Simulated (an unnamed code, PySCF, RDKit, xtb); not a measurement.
**Solving SiH4O, step by step**

Task: start from the formula SiH4O, draw up candidate structures, narrow them down in stages, and characterise the one that lies lowest at 298.15 K.

The funnel: GFN2-xTB relaxations, single points with a density functional, relaxations at PBE-D3(BJ)/def2-SVP, harmonic vibrations, and a last energy at a higher level. All values are calculated.

**1. Candidates**

A program enumerates the bonding patterns with one Lewis structure each (two rings at most, one unusual centre or charged pair), with their diastereomers. O–O, O–halogen and N–halogen bonds and N–N–N chains are not drawn. That gives 2 candidates.

```csv
label,SMILES,spin
c026,[OH2+][SiH2-],singlet
c391,O[SiH3],singlet
```

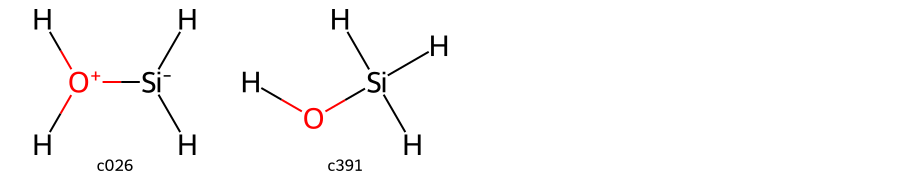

Structural formulas of the candidates.

Candidates are built by distance geometry, with a force field where one applies, in up to four conformers (letters a to d). 9 starts with atoms placed at random are added, to find patterns that the rules miss.

**2. Search with GFN2-xTB**

All 11 starts are relaxed the same way. One of them, c746 (atoms placed at random), in full:

start.xyz

```xyz
6
c746
O     -1.704400     0.185710    -0.296620
Si    -0.107920    -1.680660     0.040780
H     -1.584210     1.183530    -0.617010
H     -1.527290    -0.623300    -0.860270
H     -0.436280    -1.120900    -1.325180
H      1.532560    -0.967340     0.167080
```

Started as:

```bash
$ xtb start.xyz --gfn 2 --opt
```

What it wrote, shortened:

```text
* xtb version 6.7.1
[...]
          :  # basis functions                  18          :
[...]
          :  # electrons                        14          :
[...]
          :  Hamiltonian                  GFN2-xTB          :
[...]
          :  net charge                          0          :
          :  unpaired electrons                  0          :
[...]
   *** convergence criteria satisfied after 13 iterations ***
[...]
   *** GEOMETRY OPTIMIZATION CONVERGED AFTER 25 ITERATIONS ***
[...]
   *** convergence criteria satisfied after 3 iterations ***
[...]
         ::                     SUMMARY                     ::
         :::::::::::::::::::::::::::::::::::::::::::::::::::::
         :: total energy              -7.748281047367 Eh    ::
         :: gradient norm              0.000823754580 Eh/a0 ::
         :: HOMO-LUMO gap              2.622187023839 eV    ::
         ::.................................................::
         :: SCC energy                -7.797220083680 Eh    ::
         :: -> isotropic ES            0.028197346658 Eh    ::
         :: -> anisotropic ES          0.001561411194 Eh    ::
         :: -> anisotropic XC         -0.012915168027 Eh    ::
         :: -> dispersion             -0.002239929795 Eh    ::
         :: repulsion energy           0.048939036313 Eh    ::
         :: add. restraining           0.000000000000 Eh    ::
         :: total charge              -0.000000000000 e     ::
         :::::::::::::::::::::::::::::::::::::::::::::::::::::
[...]
         7        2.0000           -0.2864242              -7.7940 (HOMO)
         8                         -0.1900606              -5.1718 (LUMO)
[...]
     #   Z          covCN         q      C6AA      α(0)
     1   8 O        1.758    -0.533    23.573     6.556
     2  14 Si       1.966     0.255   190.912    29.374
     3   1 H        0.805     0.301     0.718     1.331
     4   1 H        0.805     0.300     0.722     1.335
     5   1 H        0.909    -0.163     8.392     4.532
     6   1 H        0.910    -0.160     8.213     4.483
[...]
     #   Z sym  total        # sym  WBO       # sym  WBO       # sym  WBO
 ---------------------------------------------------------------------------
     1   8 O    1.960 --     4 H    0.910     3 H    0.908     2 Si   0.133
     2  14 Si   2.009 --     6 H    0.938     5 H    0.937     1 O    0.133
     3   1 H    0.909 --     1 O    0.908
     4   1 H    0.910 --     1 O    0.910
     5   1 H    0.973 --     2 Si   0.937
     6   1 H    0.974 --     2 Si   0.938
 ---------------------------------------------------------------------------
[...]
molecular dipole:
                 x           y           z       tot (Debye)
 q only:       -0.384       0.381      -0.061
   full:       -0.180       0.957      -0.797       3.198
molecular quadrupole (traceless):
[...]
          | TOTAL ENERGY               -7.748281047367 Eh   |
          | GRADIENT NORM               0.000823754580 Eh/α |
          | HOMO-LUMO GAP               2.622187023839 eV   |
           -------------------------------------------------
[...]
```

**3. What the search left**

11 of the 11 relaxations converged; 7 ended on a minimum already found. 4 distinct structures remain:

```csv
label,start,SMILES after,spin,energy (kcal/mol),note
c183,random and drawn,O[SiH3],singlet,0.0,
c541,random and drawn,[OH2].[SiH2] ‡,singlet,84.4,fell apart
c325,random,[OH2].[SiH2] ‡,singlet,84.8,fell apart
c090,random,[OH2].[SiH2] ‡,singlet,86.1,fell apart
```

‡ marks the bonded skeleton alone, with all bonds drawn single: no Lewis structure was assigned that passes a check against the bond lengths.

**4. Single points on the low minima**

A choice of the minima (the low ones first, few conformers of a pattern, up to a cap) and the lowest that fell apart get a single point at r2SCAN-D4/def2-SVP on the tight-binding geometry, and one at HF/STO-3G for comparison. The lowest singlets are also tried as triplets at the same geometry (label ending in t). The first, c183:

input.yaml

```yaml
basis:
  gaussian: {orbitals: def2-SVP}
crystal:
  periodic: [false, false, false]
  atoms:
    - {symbol: O, position_ang: [1.226490, -0.123685, 0.674694]}
    - {symbol: Si, position_ang: [0.003773, -1.083277, 0.199904]}
    - {symbol: H, position_ang: [1.437285, 0.689576, 0.225073]}
    - {symbol: H, position_ang: [-1.265579, -0.354972, 0.255077]}
    - {symbol: H, position_ang: [0.224541, -1.546994, -1.171553]}
    - {symbol: H, position_ang: [0.083200, -2.155668, 1.177456]}
hamiltonian: {xc: {name: r2SCAN}, dispersion: d4}
scf: {lower_state_search: off}
```

Started as:

```bash
$ dft run input.yaml --threads 1 --pin off --max-ram 2610MiB --events-out events.jsonl --progress --plain --runs-dir runs
```

What it wrote:

```text
Warning: RAYON_NUM_THREADS=1 ignored (pool sized by the plan → 1); use --threads N
Functional definition: r2SCAN
  name "r2SCAN"
  parameter k0 = 0.174
  parameter k1 = 0.065
  parameter a1 = 4.9479
  exchange = r2scan_x(k0 = k0, k1 = k1, a1 = a1)
  correlation = r2scan_c
these checks for a lower state are left out or cut short: stability, starts, cluster_reference, orbital_swaps, neighbouring_geometries, increment
571 factors; their error is unknown
mean field evaluation 1: about -9980.3396 eV, gradient 4.9e1 eV
mean field evaluation 2: about -9968.4760 eV, gradient 9.2e1 eV
mean field evaluation 4: about -9984.4320 eV, gradient 1.4e0 eV
mean field evaluation 8: about -9984.4015 eV, gradient 1.2e-2 eV
mean field -9984.40147910 eV, -366.9199866866 hartree, gradient 1.8e-6 eV, S^2 0.000000; 0 other end points of the search recorded, 0 dependent functions left out
reference -9984.40148717 eV, -366.9199869830 hartree; 13, 13 occupied and 39, 39 virtual orbitals, 571 factors
Total energy: -9984.41610355 eV, -366.9205241251 hartree
Checks for a lower state left out: stability, starts, cluster_reference, orbital_swaps, neighbouring_geometries, increment
```

It took 1.8 s on 1 thread of Intel Xeon at 2.50GHz (Skylake/Cascade Lake), shared host.

Relative energies in kcal/mol, each column from its lowest structure that stays in one piece:

```csv
label,SMILES,spin,GFN2-xTB,HF/STO-3G,r2SCAN-D4/def2-SVP
c183,O[SiH3],singlet,0.0,0.0,0.0
c541,[OH2].[SiH2] ‡,singlet,84.4,67.8,57.9
c183t,O[SiH3],triplet,–,–,158.4
```

‡ marks the bonded skeleton alone, with all bonds drawn single: no Lewis structure was assigned that passes a check against the bond lengths.

**5. Refinement at PBE-D3(BJ)/def2-SVP**

2 candidates are relaxed at PBE-D3(BJ)/def2-SVP (chosen among the lowest in one piece, with other spins of them). The first, c183:

input.yaml, as its differences from that of step 4:

```diff
@@ -1,3 +1,4 @@
 basis:
-  gaussian: {orbitals: def2-SVP}
+  gaussian:
+    orbitals: def2-SVP
 crystal:
@@ -11,3 +12,8 @@
     - {symbol: H, position_ang: [0.083200, -2.155668, 1.177456]}
-hamiltonian: {xc: {name: r2SCAN}, dispersion: d4}
-scf: {lower_state_search: off}
+hamiltonian:
+  xc: pbe
+  dispersion: d3bj
+scf:
+  lower_state_search: off
+relax:
+  f_tol: 0.003
```

Started as:

```bash
$ dft run input.yaml --threads 1 --pin off --max-ram 2610MiB --events-out events.jsonl --progress --plain --runs-dir runs
```

What it wrote, shortened:

```text
Warning: RAYON_NUM_THREADS=1 ignored (pool sized by the plan → 1); use --threads N
[...]
Functional definition: PBE
  name "PBE"
[...]
571 factors; their error is unknown
[...]
mean field -9979.58469901 eV, -366.7429732830 hartree, gradient 2.8e-6 eV, S^2 0.000000; 0 other end points of the search recorded, 0 dependent functions left out
[...]
reference -9979.58472742 eV, -366.7429743271 hartree; 13, 13 occupied and 39, 39 virtual orbitals, 571 factors
relax step   1: F+E_penalty+E_count = -9979.65619146 eV  Δ(F+E_penalty+E_count) = +0.000e0 eV  max|allowed force component| = 1.336e0 eV/Å  Δτ_max = 0.0000 Å  (13 SCF iters, accepted)
[...]
relax step   6: F+E_penalty+E_count = -9979.81383024 eV  Δ(F+E_penalty+E_count) = -2.054e-4 eV  max|allowed force component| = 3.140e-3 eV/Å  Δτ_max = 0.0041 Å  (12 SCF iters, accepted)
[...]
relax step   7: F+E_penalty+E_count = -9979.81383086 eV  Δ(F+E_penalty+E_count) = -6.201e-7 eV  max|allowed force component| = 5.658e-4 eV/Å  Δτ_max = 0.0003 Å  (10 SCF iters, accepted)
Total energy: -9979.81385938 eV, -366.7513947713 hartree
Atom 0 at     1.300431    -0.077596     0.716587 Å, force    -0.000190    -0.000183    -0.000064 eV/Å
Atom 1 at     0.033441    -1.065340     0.216267 Å, force     0.000084     0.000566    -0.000243 eV/Å
Atom 2 at     1.431065     0.725840     0.184343 Å, force     0.000045    -0.000069    -0.000064 eV/Å
Atom 3 at    -1.299920    -0.359603     0.267337 Å, force    -0.000090    -0.000047     0.000090 eV/Å
Atom 4 at     0.224149    -1.575971    -1.191357 Å, force     0.000144     0.000045    -0.000016 eV/Å
Atom 5 at     0.020545    -2.222349     1.167474 Å, force     0.000008    -0.000311     0.000298 eV/Å
Dipole moment:    -0.035679     0.198980    -0.202809 e Å
Checks for a lower state left out: stability, starts, cluster_reference, orbital_swaps, neighbouring_geometries, increment
```

It took 11 s on 1 thread of Intel Xeon at 2.50GHz (Skylake/Cascade Lake), shared host.

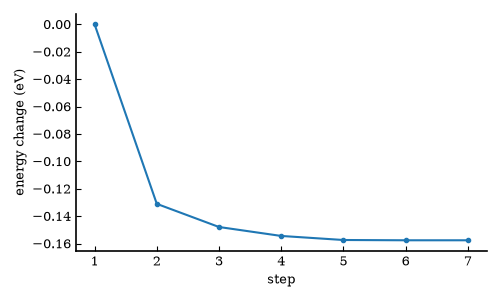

Energy along the run, all evaluated steps.

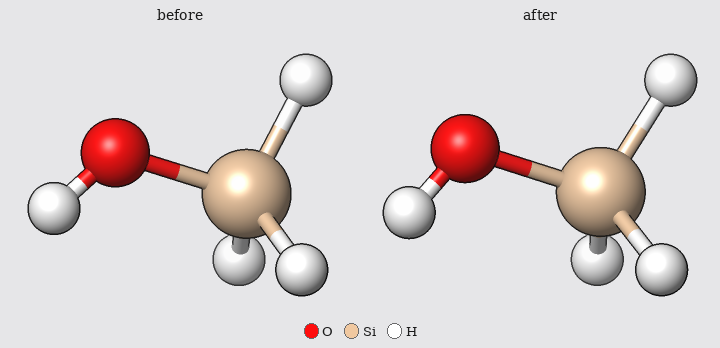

Before and after, at one scale.

After the run. Bond lengths: O1–Si2 1.683 Å, O1–H3 0.973 Å, Si2–H4 1.509 Å, Si2–H5 1.509 Å, Si2–H6 1.498 Å. Angles: O1–Si2–H4 112.4°, O1–Si2–H5 112.4°, O1–Si2–H6 105.7°, Si2–O1–H3 115.0°, H4–Si2–H5 107.5°, H4–Si2–H6 109.4°, H5–Si2–H6 109.4°.

**6. Ranking at PBE-D3(BJ)/def2-SVP**

```csv
label,spin,r2SCAN-D4/def2-SVP (kcal/mol),"PBE-D3(BJ)/def2-SVP, relaxed (kcal/mol)",time,note
c183,singlet,0.0,0.0,11 s,
c183t,triplet,158.4,89.6,2.2 min,fell apart (O[SiH2].[H])
```

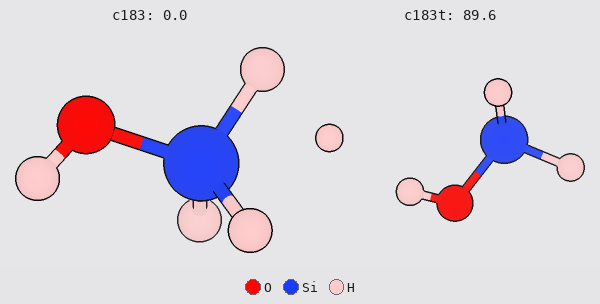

The relaxed structures, with energies at PBE-D3(BJ)/def2-SVP in kcal/mol.

**7. Vibrations and thermal terms**

The lowest few in one piece go on as finalists (c183t drops out). Harmonic vibrations at PBE-D3(BJ)/def2-SVP test each finalist and give the zero-point energy and the thermal terms. The first, c183:

input.yaml

```yaml
basis:
  gaussian:
    orbitals: def2-SVP
crystal:
  periodic: [false, false, false]
  atoms:
    - {symbol: O, position_ang: [1.300431, -0.077596, 0.716587]}
    - {symbol: Si, position_ang: [0.033441, -1.065340, 0.216267]}
    - {symbol: H, position_ang: [1.431065, 0.725840, 0.184343]}
    - {symbol: H, position_ang: [-1.299920, -0.359603, 0.267337]}
    - {symbol: H, position_ang: [0.224149, -1.575971, -1.191357]}
    - {symbol: H, position_ang: [0.020545, -2.222349, 1.167474]}
hamiltonian:
  xc: pbe
  dispersion: d3bj
scf:
  lower_state_search: off
phonons: {}
```

Started as:

```bash
$ dft run input.yaml --threads 1 --pin off --max-ram 2610MiB --events-out events.jsonl --progress --plain --runs-dir runs
```

What it wrote, shortened:

```text
Warning: RAYON_NUM_THREADS=1 ignored (pool sized by the plan → 1); use --threads N
[... 2 set-up lines as earlier in the session ...]
[...]
571 factors; their error is unknown
[...]
mean field -9979.74305022 eV, -366.7487925826 hartree, gradient 9.4e-7 eV, S^2 0.000000; 0 other end points of the search recorded, 0 dependent functions left out
[...]
reference -9979.74307873 eV, -366.7487936306 hartree; 13, 13 occupied and 39, 39 virtual orbitals, 571 factors
[...]
571 factors; their error is unknown
mean field -9979.74300115 eV, -366.7487907796 hartree, gradient 6.2e-7 eV, S^2 0.000000; 0 other end points of the search recorded, 0 dependent functions left out
[...]
reference -9979.74302966 eV, -366.7487918272 hartree; 13, 13 occupied and 39, 39 virtual orbitals, 571 factors
[...]
571 factors; their error is unknown
[...]
reference -9979.74304961 eV, -366.7487925604 hartree; 13, 13 occupied and 39, 39 virtual orbitals, 571 factors
Total energy: -9979.81385924 eV, -366.7513947662 hartree
Atom 0 at     1.300431    -0.077596     0.716587 Å, force    -0.000183    -0.000170    -0.000075 eV/Å
Atom 1 at     0.033441    -1.065340     0.216267 Å, force     0.000072     0.000580    -0.000233 eV/Å
Atom 2 at     1.431065     0.725840     0.184343 Å, force     0.000041    -0.000084    -0.000054 eV/Å
Atom 3 at    -1.299920    -0.359603     0.267337 Å, force    -0.000085    -0.000051     0.000087 eV/Å
Atom 4 at     0.224149    -1.575971    -1.191357 Å, force     0.000147     0.000041    -0.000025 eV/Å
Atom 5 at     0.020545    -2.222349     1.167474 Å, force     0.000009    -0.000316     0.000300 eV/Å
Dipole moment:    -0.035678     0.198980    -0.202809 e Å
Vibrations: 226.59 665.66 693.27 815.23 883.35 898.09 921.26 981.03 2138.30 2142.24 2205.61 3769.20 cm⁻¹, zero-point energy 1.012941 eV
Checks for a lower state left out: stability, starts, cluster_reference, orbital_swaps, neighbouring_geometries, increment
```

It took 42 s on 1 thread of Intel Xeon at 2.50GHz (Skylake/Cascade Lake), shared host.

**8. Thermal terms of the finalists**

At 298.15 K and 1 atm, ideal gas, rigid rotor and harmonic oscillator:

```csv
label,SMILES,spin,point group,lowest mode (cm⁻¹),zero-point (kcal/mol),G − E (kcal/mol)
c183,O[SiH3],singlet,Cs,227,23.4,8.0
```

**9. Energies at the top level**

Each finalist gets a single point at CCSD(T)/def2-TZVPP.

c183, CCSD(T)/def2-TZVPP:

input.yaml, as its differences from that of step 7:

```diff
@@ -1,4 +1 @@
-basis:
-  gaussian:
-    orbitals: def2-SVP
 crystal:
@@ -12,7 +9,7 @@
     - {symbol: H, position_ang: [0.020545, -2.222349, 1.167474]}
-hamiltonian:
-  xc: pbe
-  dispersion: d3bj
-scf:
-  lower_state_search: off
-phonons: {}
+basis:
+  gaussian:
+    orbitals: def2-TZVPP
+correlation:
+  method: ccsd_t
+  frozen_orbitals: {H: 0, O: 1, Si: 5}
```

Started as:

```bash
$ dft run input.yaml --threads 1 --pin off --max-ram 2610MiB --events-out events.jsonl --progress --plain --runs-dir runs
```

What it wrote, shortened:

```text
Warning: RAYON_NUM_THREADS=1 ignored (pool sized by the plan → 1); use --threads N
Functional definition: HF
  name "HF"
[...]
746 factors; integrals over basis functions are off by at most 8.9e-4 eV
[...]
mean field -9965.00302248 eV, -366.2071065546 hartree, gradient 2.5e-6 eV, S^2 0.000000; 0 other end points of the search recorded, 0 dependent functions left out
6 core orbitals not correlated: weight in the atoms' cores, before any rotation towards them, 1.000 or more for the frozen orbitals, at most 0.000 for the correlated occupied ones
reference -9965.00302248 eV, -366.2071065546 hartree; 7, 7 occupied and 116, 116 virtual orbitals, 746 factors
second order -10.28342963 eV of doubles, -0.00000000 eV of singles
cycle   1  -10.60247388 eV  change   -3.2e-1 eV  update   7.1e-2
[...]
cycle   9  -10.94881677 eV  change   -4.4e-6 eV  update   8.9e-6
perturbative correction -0.33726314 eV, -0.0123941918 hartree
Total energy: -9976.28910239 eV, -366.6218623414 hartree
```

Wall time 16 s (1 thread of Intel Xeon at 2.50GHz (Skylake/Cascade Lake), shared host); peak memory 0.6 GiB.

**10. The ranking**

Energies in kcal/mol from c183; G adds the thermal terms to the CCSD(T)/def2-TZVPP energy. The columns left of the relaxed level are at the tight-binding geometries.

```csv
label,SMILES,spin,GFN2-xTB,HF/STO-3G,r2SCAN-D4/def2-SVP,PBE-D3(BJ)/def2-SVP,HF/def2-TZVPP,MP2/def2-TZVPP,CCSD(T)/def2-TZVPP,G,share at equilibrium,T1
c183,O[SiH3],singlet,0.0,0.0,0.0,0.0,0.0,0.0,0.0,0.0,100.0 %,0.011
```

Lowest found: c183, `O[SiH3]`, a singlet of point group Cs. Bond lengths: O1–Si2 1.683 Å, O1–H3 0.973 Å, Si2–H4 1.509 Å, Si2–H5 1.509 Å, Si2–H6 1.498 Å. Angles: O1–Si2–H4 112.4°, O1–Si2–H5 112.4°, O1–Si2–H6 105.7°, Si2–O1–H3 115.0°, H4–Si2–H5 107.5°, H4–Si2–H6 109.4°, H5–Si2–H6 109.4°.

```xyz
6

O     1.3004   -0.0776    0.7166
Si    0.0334   -1.0653    0.2163
H     1.4311    0.7258    0.1843
H    -1.2999   -0.3596    0.2673
H     0.2241   -1.5760   -1.1914
H     0.0205   -2.2223    1.1675
```

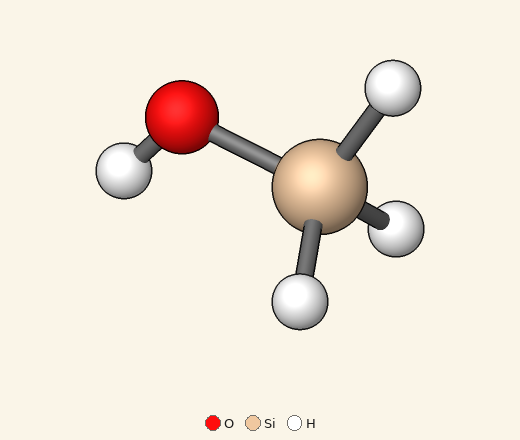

The lowest structure found, seen from a chosen angle (oxygen red, silicon light orange, hydrogen white).

**11. Density, orbitals and dipole (PBE0/def2-TZVPD)**

input.yaml, as its differences from that of step 9:

```diff
@@ -10,6 +10,4 @@
 basis:
-  gaussian:
-    orbitals: def2-TZVPP
-correlation:
-  method: ccsd_t
-  frozen_orbitals: {H: 0, O: 1, Si: 5}
+  gaussian: {orbitals: def2-TZVPD}
+hamiltonian: {xc: pbe0}
+output: {forces: true, orbitals: {seedname: orbitals}}
```

Started as:

```bash
$ dft run input.yaml --threads 1 --pin off --max-ram 2610MiB --events-out events.jsonl --progress --plain --runs-dir runs
```

What it wrote, shortened:

```text
Warning: RAYON_NUM_THREADS=1 ignored (pool sized by the plan → 1); use --threads N
Functional definition: PBE0
  name "PBE0"
[...]
684 factors; their error is unknown
[...]
mean field -9986.24170226 eV, -366.9876136401 hartree, gradient 3.4e-5 eV, S^2 0.000000; 0 other end points of the search recorded, 0 dependent functions left out
[...]
reference -9986.24173479 eV, -366.9876148356 hartree; 13, 13 occupied and 106, 106 virtual orbitals, 684 factors
Total energy: -9986.24173479 eV, -366.9876148356 hartree
Atom 0 at     1.300431    -0.077596     0.716587 Å, force    -0.644242     0.051924    -0.715737 eV/Å
Atom 1 at     0.033441    -1.065340     0.216267 Å, force     0.288154     0.158529     0.169153 eV/Å
Atom 2 at     1.431065     0.725840     0.184343 Å, force    -0.055919    -0.543150     0.393510 eV/Å
Atom 3 at    -1.299920    -0.359603     0.267337 Å, force     0.365458    -0.105291     0.001572 eV/Å
Atom 4 at     0.224149    -1.575971    -1.191357 Å, force     0.014669     0.174981     0.337425 eV/Å
Atom 5 at     0.020545    -2.222349     1.167474 Å, force     0.031880     0.263007    -0.185922 eV/Å
Dipole moment:    -0.066698     0.167507    -0.209017 e Å
```

Wall time 4.8 s (1 thread of Intel Xeon at 2.50GHz (Skylake/Cascade Lake), shared host).

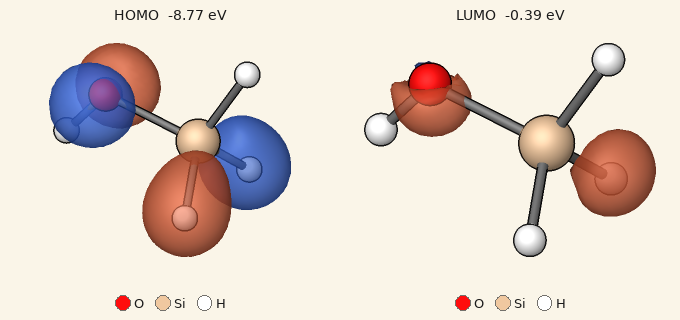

Frontier orbitals of this run, surfaces at ±0.2 Å^-3/2.

**12. Frequencies after a tight-binding relaxation (GFN2-xTB)**

start.xyz

```xyz
6
c183
O      1.300431    -0.077596     0.716587
Si     0.033441    -1.065340     0.216267
H      1.431065     0.725840     0.184343
H     -1.299920    -0.359603     0.267337
H      0.224149    -1.575971    -1.191357
H      0.020545    -2.222349     1.167474
```

Started as:

```bash
$ xtb start.xyz --gfn 2 --ohess tight
```

What it wrote, shortened:

```text
* xtb version 6.7.1
[...]
          :  # basis functions                  18          :
[...]
          :  # electrons                        14          :
[...]
          :  Hamiltonian                  GFN2-xTB          :
[...]
          :  net charge                          0          :
          :  unpaired electrons                  0          :
[...]
   *** convergence criteria satisfied after 12 iterations ***
[...]
   *** GEOMETRY OPTIMIZATION CONVERGED AFTER 9 ITERATIONS ***
[...]
   *** convergence criteria satisfied after 3 iterations ***
[...]
         ::                     SUMMARY                     ::
         :::::::::::::::::::::::::::::::::::::::::::::::::::::
         :: total energy              -7.882899897828 Eh    ::
         :: gradient norm              0.000039896732 Eh/a0 ::
         :: HOMO-LUMO gap              6.708741877209 eV    ::
         ::.................................................::
         :: SCC energy                -7.942712897208 Eh    ::
         :: -> isotropic ES            0.035241468578 Eh    ::
         :: -> anisotropic ES          0.003630410329 Eh    ::
         :: -> anisotropic XC          0.001615109476 Eh    ::
         :: -> dispersion             -0.002030646232 Eh    ::
         :: repulsion energy           0.059812999380 Eh    ::
         :: add. restraining           0.000000000000 Eh    ::
         :: total charge               0.000000000000 e     ::
         :::::::::::::::::::::::::::::::::::::::::::::::::::::
[...]
         7        2.0000           -0.4128425             -11.2340 (HOMO)
         8                         -0.1663007              -4.5253 (LUMO)
[...]
     #   Z          covCN         q      C6AA      α(0)
     1   8 O        1.576    -0.479    22.492     6.400
     2  14 Si       3.530     0.495    99.702    19.265
     3   1 H        0.809     0.294     0.739     1.350
     4   1 H        0.918    -0.110     5.927     3.808
     5   1 H        0.918    -0.110     5.927     3.808
     6   1 H        0.921    -0.090     5.230     3.576
[...]
          | TOTAL ENERGY               -7.882899897828 Eh   |
          | TOTAL ENTHALPY             -7.841301409024 Eh   |
          | TOTAL FREE ENERGY          -7.870523743300 Eh   |
          | GRADIENT NORM               0.000039904009 Eh/α |
[...]
```

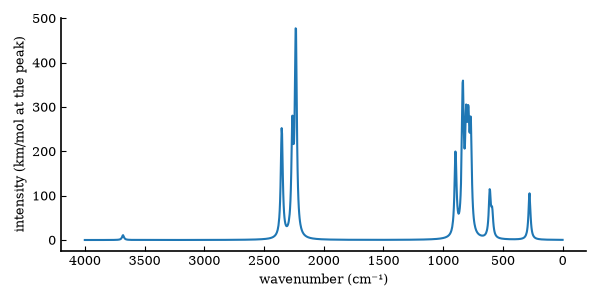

Harmonic infrared spectrum, unscaled, lines broadened by 10 cm⁻¹.

(Part 1 of 2 ends here.)
